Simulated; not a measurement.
Consider Mo wire along [111], 10 atoms a period.

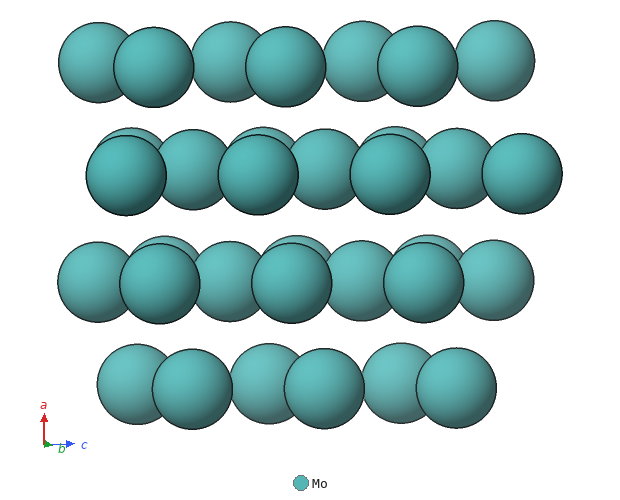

The structure (molybdenum teal). 1×1×3 cells are drawn. Some periodic images of atoms are drawn too.

The cell holds 10 atoms: 10 Mo. Its edges and angles: a = 13.503 Å, b = 13.250 Å, c = 2.657 Å, α = 90.0°, β = 90.0°, γ = 90.0°. Vacuum lies along a and b. The structure's axis is c.

```xyz
10
Lattice="13.5030 0.0000 0.0000 0.0000 13.2500 0.0000 0.0000 0.0000 2.6573" Properties=species:S:1:pos:R:3
Mo    5.6156    5.9710    0.0241
Mo    7.8542    9.7221    0.0326
Mo    3.5371    4.7709    0.9979
Mo    5.6555    8.5207    0.8880
Mo    7.8479    4.7296    0.8836
Mo    9.9663    8.4794    0.7736
Mo    3.5114    7.2194    1.7404
Mo    5.6492    3.5283    1.7390
Mo    7.8878    7.2793    1.7474
Mo    9.9920    6.0309    0.0311
```

Level of theory: DFT PBE, plane waves, PAW; bands of a perfect wire; PAW set soft_1. Settings: cutoff 420 eV, 1×1×31 k-mesh, smearing width 0.05 eV, PAW set soft 1.

Predict the electronic bands.

An even count of 140 valence electrons could fill 70 bands, but bands overlap in energy here, so the system is a metal. Of the bands kept, 8 cross the Fermi level on this path.

The electronic bands at the labelled points (eV, zero at the Fermi level):

```
point  band 67  band 68  band 69  band 70  band 71  band 72  band 73  band 74
    Γ    -0.70    -0.55    -0.30    -0.28     0.32     0.57     0.62     0.67
    Z     0.06     0.24     0.25     0.51     0.69     0.80     0.99     1.32
```

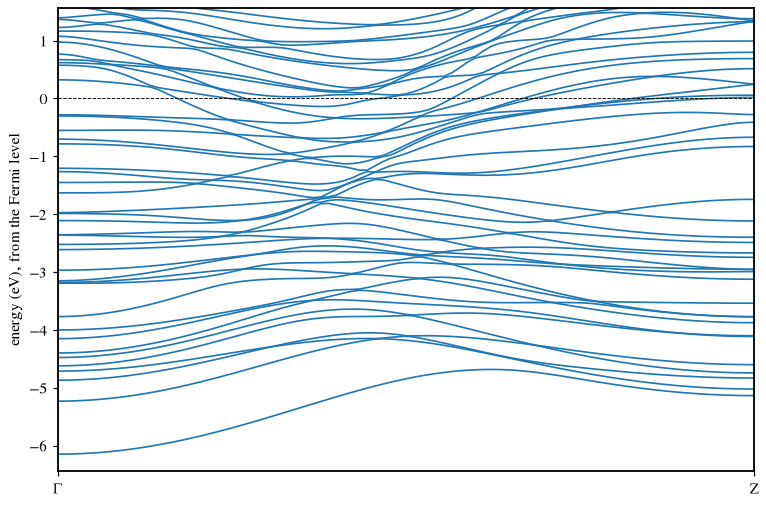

Electronic bands along the path.

Cost of the run (SCF, bands and DOS, PBE, Mo, 10 atoms, k-mesh 1×1×31, cutoff 420 eV): 55 s of wall time on 4 threads of Arm Neoverse V2, shared host.

[Logs are printed without paths, hosts, clocks, repeated set-up lines and the standing remarks that a program may print on its own settings, such as how far it seeks lower states.]

[Hosts, paths, dates, database ids (printed as entryN), source tags and the programs' standing remarks are cut or masked in the printed files.]
